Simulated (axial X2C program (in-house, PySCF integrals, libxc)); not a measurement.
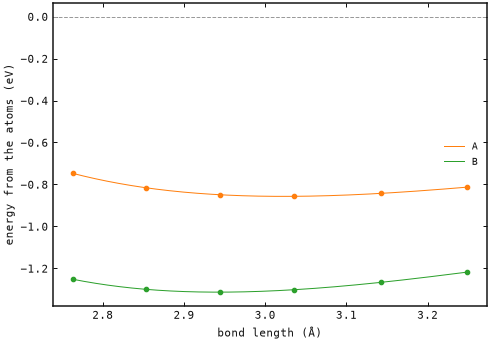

Energy from the atoms of AtCl⁻ without and with spin-orbit coupling, each for the lowest determinant of its search; each curve counts from its own atoms. Two-component run: Diatomic molecule, all-electron two-component X2C with atomic mean field, collinear spin, one determinant with the occupation by ω held, energies from the lowest atomic determinants, closed shells restricted. Computed with an in-house axial X2C program; basis dyall-acv3z and dyall-av3z; with the Gaunt term; method PBE0; charged fragment Cl-; Ω = 1/2. The other run uses one-electron spin-free X2C with complex orbitals, without the two-electron relativistic terms, so the difference isn't spin-orbit coupling alone; electrons beyond closed shells σ↑. Splines pass through the computed points, which are marked.

The curves are spin-free and two-component. Which is which?

Answer. A: two-component (−0.75 eV at 2.76 Å); B: spin-free (−1.25 eV at 2.76 Å).

Limits of at least one run: functional without a current term on a determinant with orbital currents, of the molecule or an atom.

Of two timed runs behind this (inputs of 2 atoms), the shorter took 4.5 s of wall time and the longer 7.5 s, on one thread of Arm Neoverse V2. The hosts were shared with other jobs.
